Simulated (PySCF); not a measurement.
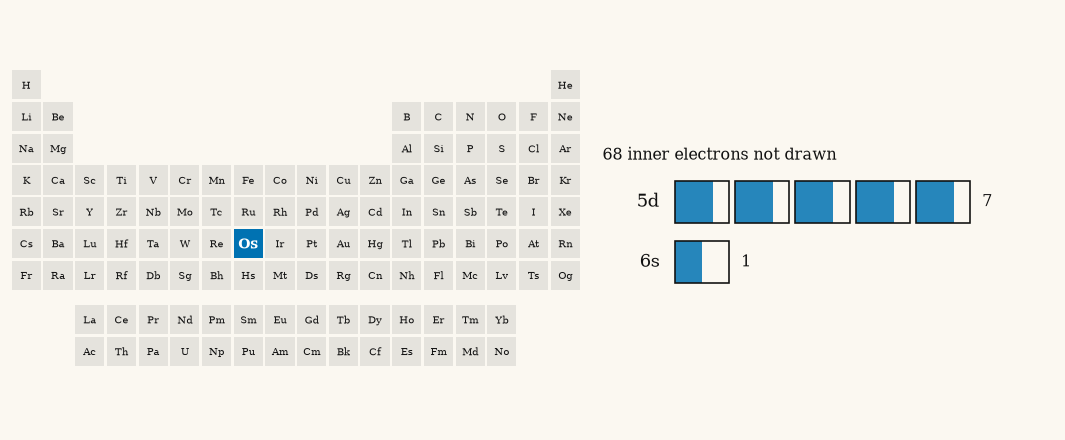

Left, the place of osmium in the periodic table; right, the outer shells of the nominal configuration: a box for each of the 2l + 1 orbitals, shaded by the share of the shell that is filled, with the electron count at the right.

# Run report: Os, atomic calculation

Os, configuration 1s2 2s2 2p6 3s2 3p6 3d10 4s2 4p6 4d10 4f14 5s2 5p6 5d7 6s1, multiplicity 5. Level asked for: unrestricted M06-2X, aug-cc-pVTZ-PP plus 1 even-tempered diffuse shell per l with ECP60, scalar-relativistic core potential (PySCF).

### The input
```python
from pyscf import gto, scf, dft, mp, cc
import basis_set_exchange as bse
txt = bse.get_basis("aug-cc-pVTZ-PP", elements=["Os"], fmt="nwchem", header=False, augment_diffuse=1)
cut = txt.index("\nECP")
mol = gto.M(atom="Os 0 0 0", charge=0, spin=4, symmetry="D2h",
            basis=gto.basis.parse(txt[:cut]),
            ecp={"Os": gto.basis.parse_ecp(txt[cut:])})
mf = dft.UKS(mol, xc="M062X")
mf.irrep_nelec = {'Ag': (4, 2), 'B1g': (1, 1), 'B2g': (1, 0), 'B3g': (1, 0), 'B1u': (1, 1), 'B2u': (1, 1), 'B3u': (1, 1)}
mf.kernel()
```

The script is an equivalent of what the driver set up; the driver started from orbitals of its own, so the log can be shorter than this script's would be, and it computed the properties (radii, ⟨L²⟩, response) afterwards. It held the occupations shell by shell, which the script's counts by irreducible representation don't always enforce.

The run was one of a batch that the task file lists, launched with:
```bash
OMP_NUM_THREADS=1 python <driver script> TASK.json OUT
```

### Log (extracts)
```
damping factor = 0
level_shift factor = 0
DIIS = <class 'pyscf.scf.diis.CDIIS'>
diis_start_cycle = 1
diis_space = 10
diis_damp = 0
SCF conv_tol = 1e-09
SCF conv_tol_grad = None
number electrons alpha = 10  beta = 6
XC functionals = M062X
    Y. Zhao and D. G. Truhlar.,  Theor. Chem. Acc. 120, 215 (2008)
    Y. Zhao and D. G. Truhlar.,  Theor. Chem. Acc. 120, 215 (2008)
cycle= 1 E= -90.6635600657488  delta_E= -0.00777  |g|= 0.0343  |ddm|= 0.223
cycle= 2 E= -90.6641213930627  delta_E= -0.000561  |g|= 0.0273  |ddm|= 0.0601
cycle= 3 E= -90.6644342688917  delta_E= -0.000313  |g|= 0.00423  |ddm|= 0.0191
cycle= 4 E= -90.6644583414905  delta_E= -2.41e-05  |g|= 0.000697  |ddm|= 0.0122
cycle= 5 E= -90.6644590743564  delta_E= -7.33e-07  |g|= 0.000178  |ddm|= 0.00213
cycle= 6 E= -90.6644591522492  delta_E= -7.79e-08  |g|= 0.000103  |ddm|= 0.000708
cycle= 7 E= -90.6644592277258  delta_E= -7.55e-08  |g|= 9.88e-05  |ddm|= 0.000834
cycle= 8 E= -90.6644593160131  delta_E= -8.83e-08  |g|= 9.72e-05  |ddm|= 0.000997
cycle= 9 E= -90.6644594308284  delta_E= -1.15e-07  |g|= 9.54e-05  |ddm|= 0.00131
cycle= 10 E= -90.6644607548413  delta_E= -1.32e-06  |g|= 0.000117  |ddm|= 0.0174
[... 75 cycles left out ...]
cycle= 16 E= -90.6644584136254  delta_E= -3.69e-07  |g|= 0.000369  |ddm|= 0.00144
cycle= 17 E= -90.6644586333699  delta_E= -2.2e-07  |g|= 0.000288  |ddm|= 0.00113
cycle= 18 E= -90.6644587662655  delta_E= -1.33e-07  |g|= 0.000226  |ddm|= 0.000876
cycle= 19 E= -90.6644588482127  delta_E= -8.19e-08  |g|= 0.00018  |ddm|= 0.000679
cycle= 20 E= -90.6644589004838  delta_E= -5.23e-08  |g|= 0.000145  |ddm|= 0.000519
cycle= 21 E= -90.6644589346972  delta_E= -3.42e-08  |g|= 0.000119  |ddm|= 0.000395
cycle= 22 E= -90.6644589586575  delta_E= -2.4e-08  |g|= 9.97e-05  |ddm|= 0.000293
cycle= 23 E= -90.664458975919  delta_E= -1.73e-08  |g|= 8.63e-05  |ddm|= 0.000221
cycle= 24 E= -90.6644589898006  delta_E= -1.39e-08  |g|= 7.88e-05  |ddm|= 0.000169
cycle= 25 E= -90.6644589991489  delta_E= -9.35e-09  |g|= 7e-05  |ddm|= 0.0001
```

### What the run reported

```
                                                quantity                      value
                                                 outcome              not converged
total energy (valence electrons, under a core potential)         −90.664459 hartree
                                                    ⟨S²⟩                      6.010
                                                    ⟨L²⟩                      12.01
                                          SCF iterations                        100
                                                hardware  1 CPU thread, shared host
                                                CPU time     82 s (integrals apart)
```

### Diagnosis

The run did not meet its convergence test in 100 iterations, so its last values are not results. This is not the ground configuration of the species.
